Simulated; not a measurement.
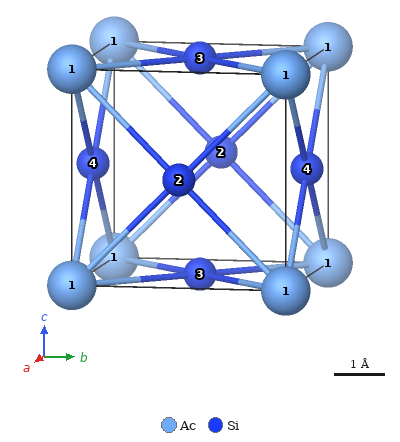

**Figure 1.** The structure as given in the input (ball-and-stick view of the cell of the calculation, seen slightly off an axis; atoms are numbered from 1 in the order of the input).

AcSi₃: single-point calculation

AcSi₃ (Pm-3m, 4 atoms in the cell), computed with DFT, PBE, plane waves, PAW.

The structure was built on a prototype by a generator; it need not be a known phase. The run did not end well. Figures and captions count atoms from 1; the log counts them from 0 in places.

### Input file
```yaml
crystal:
  lattice:
    - [4.4425447803, 0.0, 0.0]
    - [0.0, 4.4425447803, 0.0]
    - [0.0, 0.0, 4.4425447803]
  atoms:
    - { symbol: Ac, position: [0.0, 0.0, 0.0], spin: 2.0 }
    - { symbol: Si, position: [0.0, 0.5, 0.5], spin: -1.0 }
    - { symbol: Si, position: [0.5, 0.5, 0.0], spin: -4.0 }
    - { symbol: Si, position: [0.5, 0.0, 0.5], spin: -2.0 }
basis:
  ecutwfc: 600
  ecutrho_ratio: 5
kpoints:
  mp_grid: { grid: [8, 8, 8] }
hamiltonian:
  xc: pbe
  pseudopotentials: { kind: paw, source: dft }
scf:
  occupations: { method: fermi_dirac, width: 0.005 }
output:
  forces: true
  stress: true
magnetization:
  spin_polarized: true
```

Run as:
```bash
dft run input.yaml --threads 2 --pin off --max-ram 3072MiB --backend cpu --events-out ev --progress --plain --runs-dir out
```

### Output
```
Warning: where an SCF of this run starts from atoms to list the orders of its open shells, Ac (site 0, from 0) starts with 1.00 μB on its 6d shell, in the place of the 2.00 μB that the deck gives it: its open shells can hold no more by Hund's first rule. To start from spheres of the given moment, type scf.initial_density.shell_occupations: []
Warning: where an SCF of this run starts from atoms to list the orders of its open shells, Si (site 2, from 0) starts with -2.00 μB on its 3p shell, in the place of the -4.00 μB that the deck gives it: its open shells can hold no more by Hund's first rule. To start from spheres of the given moment, type scf.initial_density.shell_occupations: []
Engine: dft, aarch64-unknown-linux-gnu
Pseudopotentials: kind: paw
Pseudopotential: Ac, paw, valence charge 21, recommended cutoff 590 eV (normal), Ac.paw
Pseudopotential: Si, paw, valence charge 4, recommended cutoff 460 eV (normal), Si.paw
Functional definition: PBE
  parameter kappa = 0.804
  parameter beta = 0.06672455060314922
  exchange = pbe_x(kappa = kappa, mu = beta*pi^2/3)
  correlation = pbe_c(beta = beta)
Crystal: 4 atoms, lattice volume = 87.679 Å³
Basis set: ecut = 600 eV, 2945 PW (Γ), exchange–correlation on 80×80×80 points (8 copies of the dense FFT grid, shifted against one another)
Bands: 26, of which v1, the nominal top of the filled ones, is band 17 counted from 1 (16 counted from 0)
Symmetry: 8 space group operations
Space group: Pmmm (ITA 47), of the structure as read, at distance tolerance 4.4e-5 Å
Magnetic group: BNS 47.249 (UNI 347), of the structure as read, at distance tolerance 4.4e-5 Å
k-points: 125 of 512
Non-local potential: Ac, projectors of the file, l = 0: 3, l = 1: 3, l = 2: 3, l = 3: 3
Non-local potential: Si, projectors of the file, l = 0: 2, l = 1: 3, l = 2: 1
PAW form: soft (Blöchl's): semilocal exchange-correlation on the pseudo side does not see the compensation charge
PAW one-centre angular grid: Ac, 590 points (default); XC on 64 Gauss nodes
PAW one-centre angular grid: Si, 110 points (default); XC on 64 Gauss nodes
Initial density: superposition of atomic densities (chi_scale 0.1, normalization cell, long waves kept (reshape's long-wave potential 0.00 eV rms))
Starting moments: Σ|m| = 9 μB on 4 of 4 sites
Initial wavefunctions: pseudopotential atomic-orbital guess
Functional: x = pbe(κ = 0.804, μ = 0.2195149727645171), c = pbe(β = 0.06672455060314922)
SCF iter   1: F=—  HF=-17941.505270 eV  |F-HF|=—  |Δ(HF+E_count)|=         —  Δρ=3.09e-2 (↑2.36e-2 ↓3.09e-2)  dr2=1.19e0  dr2_m=4.84e-1  M=-0.676 μB ∫|m|=0.794 μB  β_m=0.30  ethr=3.10e-3  ⟨swp⟩=10.2  Hψ=43003  notcnv=0
Mixer restart at iter 1: flushing history
preconditioner: auto → Kerker (q_TF=auto, 2.318 Å⁻¹)  [metal: Δε(μ)=0.014 eV  Ē_g=10.582 eV  σ=0.005 eV  W_gap=0.49  n_scr=18 (ndim 8)  ℏωp=18.2 eV  f_vac=0.000  D(μ)=2.44/eV (n_scr^D=18)]
spin=Collinear: Kerker preconditioning applied to the charge; magnetization (m = ρ↑ − ρ↓) channel mixes plain (no charge-response kernel on spin).
SCF iter   2: F=—  HF=-17941.556790 eV  |F-HF|=—  |Δ(HF+E_count)|=   5.15e-2  Δρ=2.30e-2 (↑1.76e-2 ↓2.30e-2)  dr2=6.96e-1  dr2_m=2.66e-1  M=-0.571 μB ∫|m|=0.641 μB  β_m=0.65  ethr=3.10e-3  ⟨swp⟩=1.6  Hψ=8967  notcnv=0  defer=186
SCF iter   3: F=—  HF=-17941.651381 eV  |F-HF|=—  |Δ(HF+E_count)|=   9.46e-2  Δρ=1.44e-3 (↑1.44e-3 ↓1.34e-3)  dr2=9.97e-3  dr2_m=5.02e-4  M=-0.061 μB ∫|m|=0.065 μB  β_m=0.80  ethr=2.11e-3  ⟨swp⟩=2.9  Hψ=10343  notcnv=0  defer=969
SCF iter   4: F=—  HF=-17941.651567 eV  |F-HF|=—  |Δ(HF+E_count)|=   1.86e-4  Δρ=5.34e-4 (↑5.34e-4 ↓5.17e-4)  dr2=1.25e-3  dr2_m=2.35e-5  M=-0.006 μB ∫|m|=0.015 μB  β_m=0.90  ethr=3.02e-5  ⟨swp⟩=3.5  Hψ=12149  notcnv=0  defer=929
SCF iter   5: F=—  HF=-17941.651758 eV  |F-HF|=—  |Δ(HF+E_count)|=   1.91e-4  Δρ=1.40e-4 (↑1.38e-4 ↓1.40e-4)  dr2=6.86e-5  dr2_m=1.30e-6  M=0.007 μB ∫|m|=0.008 μB  β_m=0.95  ethr=3.79e-6  ⟨swp⟩=2.2  Hψ=9622  notcnv=0  defer=929
SCF iter   6: F=—  HF=-17941.651814 eV  |F-HF|=—  |Δ(HF+E_count)|=   5.58e-5  Δρ=4.70e-5 (↑3.94e-5 ↓4.70e-5)  dr2=1.20e-5  dr2_m=2.56e-7  M=0.006 μB ∫|m|=0.006 μB  β_m=0.97  ethr=2.08e-7  ⟨swp⟩=2.1  Hψ=8498  notcnv=0  defer=929
SCF iter   7: F=—  HF=-17941.651813 eV  |F-HF|=—  |Δ(HF+E_count)|=   8.53e-7  Δρ=1.52e-5 (↑1.52e-5 ↓1.32e-5)  dr2=9.19e-7  dr2_m=5.21e-8  M=0.004 μB ∫|m|=0.004 μB  β_m=0.96  ethr=3.63e-8  ⟨swp⟩=2.0  Hψ=8275  notcnv=0  defer=929
SCF iter   8: F=—  HF=-17941.651814 eV  |F-HF|=—  |Δ(HF+E_count)|=   1.46e-6  Δρ=8.90e-6 (↑8.90e-6 ↓8.50e-6)  dr2=2.58e-7  dr2_m=3.93e-8  M=0.003 μB ∫|m|=0.003 μB  β_m=0.98  ethr=2.78e-9  ⟨swp⟩=2.0  Hψ=8189  notcnv=0  defer=929
SCF iter   9: F=—  HF=-17941.651814 eV  |F-HF|=—  |Δ(HF+E_count)|=   1.17e-7  Δρ=4.97e-6 (↑4.97e-6 ↓4.86e-6)  dr2=5.48e-9  dr2_m=1.87e-8  M=0.002 μB ∫|m|=0.002 μB  β_m=0.99  ethr=7.83e-10  ⟨swp⟩=2.0  Hψ=8258  notcnv=0  defer=929
SCF iter  10: F=—  HF=-17941.651814 eV  |F-HF|=—  |Δ(HF+E_count)|=   8.07e-8  Δρ=2.85e-6 (↑2.85e-6 ↓2.83e-6)  dr2=2.94e-9  dr2_m=6.16e-9  M=0.001 μB ∫|m|=0.001 μB  β_m=1.00  ethr=1.66e-11  ⟨swp⟩=3.4  Hψ=11481  notcnv=0  defer=929
SCF iter  11: F=—  HF=-17941.651815 eV  |F-HF|=—  |Δ(HF+E_count)|=   2.96e-8  Δρ=9.55e-7 (↑9.55e-7 ↓9.45e-7)  dr2=1.34e-10  dr2_m=7.04e-10  M=0.000 μB ∫|m|=0.000 μB  β_m=1.00  ethr=8.90e-12  ⟨swp⟩=3.2  Hψ=10852  notcnv=0  defer=929
SCF iter  12: F=—  HF=-17941.651815 eV  |F-HF|=—  |Δ(HF+E_count)|=   4.09e-9  Δρ=1.83e-7 (↑1.77e-7 ↓1.83e-7)  dr2=3.32e-11  dr2_m=2.22e-11  M=0.000 μB ∫|m|=0.000 μB  β_m=1.00  ethr=1.00e-12  ⟨swp⟩=3.5  Hψ=11208  notcnv=0  defer=929
SCF iter  13: F=-17941.651815 eV  HF=-17941.651815 eV  |F-HF|=4.00e-11  |Δ(HF+E_count)|=  1.27e-10  Δρ=1.05e-7 (↑9.77e-8 ↓1.05e-7)  dr2=6.07e-11  dr2_m=3.77e-12  M=0.000 μB ∫|m|=0.000 μB  ethr=1.00e-12  ⟨swp⟩=1.1  Hψ=15859  notcnv=0
SCF 1 converged in 13 iterations: F = -17941.651815 eV  dr2 = 6.07e-11
  greatest PAW one-centre occupation: 0.994 electrons in one spin orbital (limit 2), on the Ac atom at site 0 (counted from 0), in its partial waves of l = 2
```

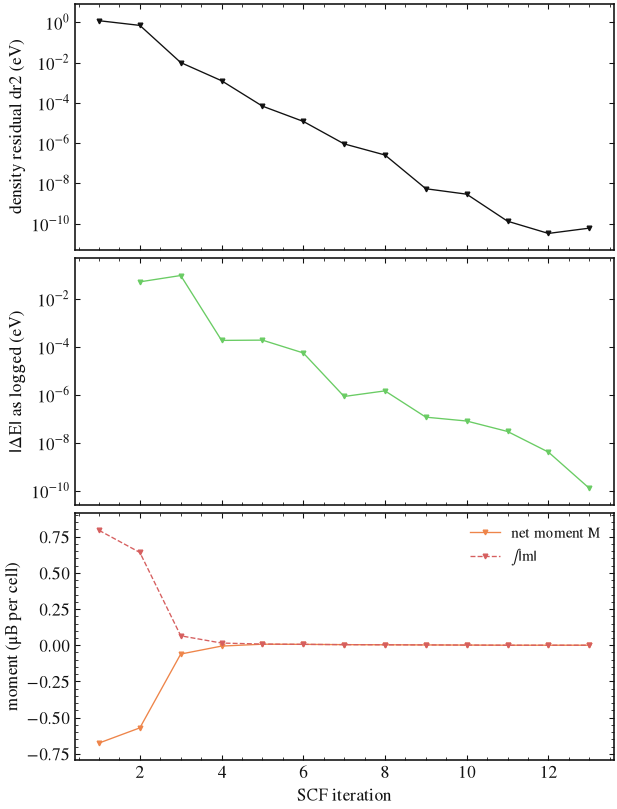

**Figure 2.** Convergence of the self-consistent field: density residual dr2, size of the energy change and magnetic moment against the SCF iteration. The run ended after 13 iterations. The net moment goes from −0.7 to 0.0 μB per cell, and ∫|m| falls to zero.

```
Step cancelled. What follows is not a result of the run: it is the report of the last solve that finished, which converged after 13 SCF iterations.
Magnetization: 0.0000 μB (16.5000 up, 16.5000 down)
Absolute magnetization: 0.0000 μB (∫|ρ↑−ρ↓|, with the PAW one-centre terms)
Spin contamination: 0.0000 ħ² per cell (⟨S²⟩ above its minimum at these occupations)
Per-site moments (μB) at R_I (Å): [(3.866871267462161e-7, 1.2958083351984504), (1.0812902038156883e-6, 1.2958083351984504), (1.048712395913051e-6, 1.2958083351984504), (9.871722560902859e-7, 1.2958083351984504)]
Free energy (F): -17941.651815 eV
Harris-Foulkes:  -17941.651815 eV  (|F-HF|=4.00e-11)
Internal energy: -17941.651333 eV  (E = F + TS)
E sigma→0 (E₀):  -17941.651574 eV
Entropy (-TS):   -0.000482 eV (-0.120 meV/atom)
Fermi energy:    11.091653 eV
--- Per-component energies (eV) ---
  E_band       = -579.635011
  E_kinetic    = 519.788085
  E_local      = -3769.171263  (includes V_loc(G=0)·N_el)
  E_nonlocal   = 711.860009
  E_hartree    = 1381.631251
  E_xc         = -792.941760
  E_vxc        = -353.520124  (∫ρ·V_xc dr)
  E_paw        = -13177.823198  (= ΣΔE_a)
  E_vpaw       = -451.854877  (= ΣTr[D̂ρ^β])
  E_aug_tail   = 0.000710  (compensation charges beyond the density's cutoff)
  E_ewald      = -2814.995168
  E_smearing   = -0.000482  (= −TS)
  E_closure    = -0.000000  (closes the sum)
  Σ components = -17941.651815   (vs F -17941.651815, Δ=0.00e0)
--- Forces (eV/Å), atoms counted from 1 ---
  atom   1  Ac     0.00000000     0.00000000     0.00000000
  atom   2  Si     0.00000000     0.00000000     0.00000000
  atom   3  Si     0.00000000     0.00000000     0.00000000
  atom   4  Si     0.00000000     0.00000000     0.00000000
  max |Σ_I F_I| component: 1.97e-31 eV/Å
--- Stress (GPa, compression-positive) ---
        0.032306       0.000000       0.000000
        0.000000       0.032347       0.000000
        0.000000       0.000000       0.032328
  P = ⅓ Tr σ = 0.0323 GPa (0.323 kbar)
--- Band table (eV; the first three rows and the last of 250) ---
  k-point 0 ↑: bands = ["-62.0623", "-62.0623", "-62.0585", "-62.0585", "-62.0585", "-23.0212", "-3.0512", "-3.0512", "-3.0512", "0.7066", "5.6122", "5.6122", "8.9016", "8.9016", "8.9016", "11.8878", "11.8878", "11.8878", "13.2220", "13.2220", "13.2220", "13.4404", "13.8091", "13.8091", "16.2822", "16.2822"]
  k-point 1 ↑: bands = ["-62.0623", "-62.0623", "-62.0585", "-62.0585", "-62.0585", "-23.0195", "-3.1720", "-3.0411", "-3.0411", "0.9186", "5.4197", "5.6988", "8.8203", "8.8203", "8.9716", "11.1225", "11.4584", "11.4585", "13.2972", "13.7837", "14.0110", "14.0110", "14.1067", "14.7069", "15.8469", "15.8469"]
  k-point 2 ↑: bands = ["-62.0623", "-62.0623", "-62.0585", "-62.0585", "-62.0585", "-23.0156", "-3.4300", "-3.0166", "-3.0166", "1.4630", "4.8261", "5.9429", "8.5894", "8.5894", "9.4477", "10.0065", "11.0982", "11.0982", "13.5093", "13.9805", "14.7775", "15.0161", "15.0161", "15.3834", "15.3834", "15.8614"]
  k-point 124 ↓: bands = ["-62.0623", "-62.0623", "-62.0585", "-62.0585", "-62.0585", "-22.9893", "-3.3884", "-3.3884", "-3.3884", "3.7643", "3.7643", "3.7643", "6.3352", "9.4001", "9.4001", "9.4001", "13.9410", "14.7919", "14.7919", "14.7919", "16.1573", "16.1573", "16.5725", "16.5725", "16.9114", "16.9114"]
End of that report.
Error: SIGTERM received: cancelled by the caller after 3 completed passes of a stability check
```

### What the run reported

| quantity | value |
| --- | --- |
| outcome | stopped at the time limit |
| space group (tolerance 0.01 Å) | Pm-3m (221) |
| hardware | 2 threads of an Arm (aarch64) CPU, shared host |
| wall time | 66 s (CPU time 2.1 min) |
| peak memory | 1.3 GiB |

### What went wrong

Settings chosen away from the usual ones: magnetization = {"spin_polarized": true}, scf.occupations.method = "fermi_dirac", scf.occupations.width = 0.005, hamiltonian.pseudopotentials = {"kind": "paw", "source": "dft"}. The run was cut off by its time limit, so the output is incomplete. Warnings of the run: cancelled by the caller after 3 completed passes of a stability check.
